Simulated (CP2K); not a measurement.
# CH6ClSi2 (SMILES C[Si]([SiH3])Cl): PM3

Aim: the vertical doublet–quartet gap of CH6ClSi2 at PM3, from 2 runs. 

The calculation is run with CP2K 2026.2.

4 further runs of the same task are left out: 4 set aside as unsound or not needed. Runs told in other sessions of the task aren't counted.

### Step 1. The structure to begin with

CH6ClSi2: 10 atoms, total charge 0, spin state doublet. SMILES: `C[Si]([SiH3])Cl`. The shape is that of a PBE0-D4/def2-TZVP optimisation.

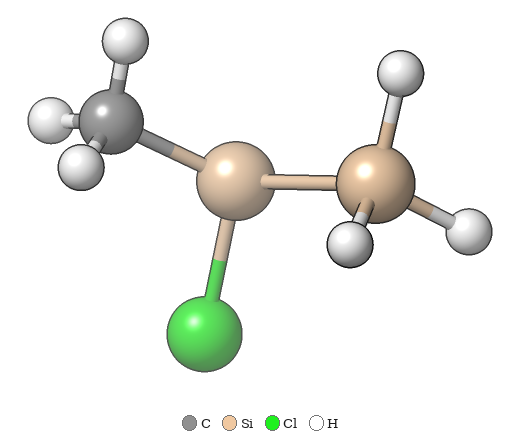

The structure, seen from a chosen angle (carbon grey, silicon light orange, chlorine green, hydrogen white).

### Step 2. The energy at PM3

molecule.xyz

```xyz
10

C     -0.817600     1.375900    -0.759000
Si    -0.393400    -0.447400    -0.745400
Si     1.253500    -1.073900     0.791400
Cl    -2.123100    -1.512600    -0.330000
H      0.078700     1.966200    -0.965000
H     -1.223500     1.680800     0.209700
H     -1.561600     1.592100    -1.528300
H      1.490500    -2.535600     0.676400
H      0.871400    -0.750900     2.195100
H      2.508200    -0.345800     0.457800
```

run.inp

```
&GLOBAL
 PROJECT run
 RUN_TYPE ENERGY
 PRINT_LEVEL MEDIUM
&END
&FORCE_EVAL
 METHOD QS
 &DFT
  MULTIPLICITY 2
  UNRESTRICTED_KOHN_SHAM T
  &QS
   METHOD PM3
   EPS_DEFAULT 1.0E-10
   &SE
    &COULOMB
     CUTOFF [angstrom] 50
     RC_RANGE [angstrom] 0
    &END
    &EXCHANGE
     CUTOFF [angstrom] 50
     RC_RANGE [angstrom] 0
    &END
   &END
  &END
  &POISSON
   PERIODIC NONE
   POISSON_SOLVER ANALYTIC
  &END
  &SCF
   SCF_GUESS ATOMIC
   EPS_SCF 1.0E-07
   MAX_SCF 50
   &OT
    MINIMIZER DIIS
    PRECONDITIONER FULL_ALL
   &END
   &OUTER_SCF
    EPS_SCF 1.0E-07
    MAX_SCF 5
   &END
  &END
  &PRINT
   &MOMENTS
    PERIODIC F
    REFERENCE COM
    MAX_MOMENT 1
   &END
   &MO_CUBES
    NLUMO 1
    NHOMO -1
    WRITE_CUBE F
   &END
   &HIRSHFELD OFF
   &END
  &END
 &END
 &SUBSYS
  &CELL
   ABC 14.6 14.5 13.7
   PERIODIC NONE
  &END
  &TOPOLOGY
   COORD_FILE_NAME molecule.xyz
   COORD_FILE_FORMAT XYZ
   &CENTER_COORDINATES
   &END
  &END
 &END
&END
```

On the command line:

```
$ OMP_NUM_THREADS=1 cp2k.psmp run.inp > run.out
```

The program printed:

```text
CP2K| version string:                                       CP2K version 2026.2
[...]
 GLOBAL| Method name                                                        CP2K
[...]
 GLOBAL| Run type                                                         ENERGY
[...]
                             - Atoms:                                         10
[...]
                             - Spherical basis functions:                     22
[...]
 Number of electrons:                                                         13
[...]
     1 OT DIIS     0.15E+00    0.0     0.16851264       -20.1162820890 -2.01E+01
[...]
    17 OT DIIS     0.15E+00    0.0     0.00000008       -24.7287837638 -1.07E-11
  *** SCF run converged in    17 steps ***
  Core-core repulsion energy [eV]:                           1166.32487967143766
  Core Hamiltonian energy [eV]:                              -981.45433601913237
  Two-electron integral energy [eV]:                        -1715.54994191001015
  Electronic energy [eV]:                                   -1839.22930697413767
  Total energy [eV]:                                         -672.90442730269979
  Atomic reference energy [eV]:                               672.06544352128969
  Heat of formation [kcal/mol]:                               -19.34742715428761
[...]
 SE_DIPOLE| Moment [Debye]         -1.29618066      -1.83266166       0.09930223
 SE_DIPOLE| Derivative [a.u.]       0.00000000       0.00000000       0.00000000
 *** WARNING in qs_scf_post_se.F:140 :: Printing of MO cube files not ***
 *** implemented for Semi-Empirical method.                           ***
 ENERGY| Total FORCE_EVAL ( QS ) energy [hartree]            -24.728783763805918
[...]
```

It took 1.3 s on 1 thread of Arm Neoverse V1, shared host.

### Step 3. The quartet

molecule.xyz is that of step 2.

calc.inp

```
&global
    project calc
    run_type ENERGY
    print_level MEDIUM
&end global

&force_eval
    method QS
    &dft
        multiplicity 4
        unrestricted_kohn_sham T
        &qs
            method PM3
            eps_default 1.0E-10
            &se
                &coulomb
                    cutoff [angstrom] 50
                    rc_range [angstrom] 0
                &end coulomb
                &exchange
                    cutoff [angstrom] 50
                    rc_range [angstrom] 0
                &end exchange
            &end se
        &end qs
        &poisson
            periodic NONE
            poisson_solver ANALYTIC
        &end poisson
        &scf
            scf_guess ATOMIC
            eps_scf 1.0E-07
            max_scf 50
            &ot
                minimizer DIIS
                preconditioner FULL_ALL
            &end ot
            &outer_scf
                eps_scf 1.0E-07
                max_scf 5
            &end outer_scf
        &end scf
        &print
            &moments
                periodic F
                reference COM
                max_moment 1
            &end moments
            &mo_cubes
                nlumo 1
                nhomo -1
                write_cube F
            &end mo_cubes
            &hirshfeld OFF
            &end hirshfeld
        &end print
    &end dft
    &subsys
        &cell
            abc 14.6 14.5 13.7
            periodic NONE
        &end cell
        &topology
            coord_file_name molecule.xyz
            coord_file_format XYZ
            &center_coordinates
            &end center_coordinates
        &end topology
    &end subsys
&end force_eval
```

On the command line:

```
$ OMP_NUM_THREADS=1 cp2k.psmp calc.inp > calc.out
```

The program printed:

```text
CP2K| version string:                                       CP2K version 2026.2
[...]
 GLOBAL| Method name                                                        CP2K
[...]
 GLOBAL| Run type                                                         ENERGY
[...]
                             - Atoms:                                         10
[...]
                             - Spherical basis functions:                     22
[...]
 Number of electrons:                                                         14
[...]
     1 OT DIIS     0.15E+00    0.0     0.18362741       -20.2521035478 -2.03E+01
[...]
    12 OT DIIS     0.15E+00    0.0     0.00000006       -24.6300348237 -1.59E-11
  *** SCF run converged in    12 steps ***
  Core-core repulsion energy [eV]:                           1166.32487967143766
  Core Hamiltonian energy [eV]:                              -974.34444615515167
  Two-electron integral energy [eV]:                        -1724.39553100978742
  Electronic energy [eV]:                                   -1836.54221166004527
  Total energy [eV]:                                         -670.21733198860761
  Atomic reference energy [eV]:                               672.06544352128969
  Heat of formation [kcal/mol]:                                42.61846777475343
[...]
 SE_DIPOLE| Moment [Debye]         -0.57540907      -1.41941563       0.35425237
 SE_DIPOLE| Derivative [a.u.]       0.00000000       0.00000000       0.00000000
 *** WARNING in qs_scf_post_se.F:140 :: Printing of MO cube files not ***
 *** implemented for Semi-Empirical method.                           ***
 ENERGY| Total FORCE_EVAL ( QS ) energy [hartree]            -24.630034823720507
[...]
```

Wall time 2 s (1 thread of Arm Neoverse V1, shared host).

### Step 4. Results

Level: PM3.

```
                                        quantity           value
                           doublet: total energy    -24.72878 Eh
                          doublet: dipole moment          2.25 D
                      doublet: heat of formation  -19.3 kcal/mol
                           quartet: total energy    -24.63003 Eh
                          quartet: dipole moment          1.57 D
                      quartet: heat of formation   42.6 kcal/mol
vertical energy of the quartet above the doublet        2.687 eV
```

**Reading.** At this shape the quartet lies 2.69 eV (259 kJ/mol) above the doublet.
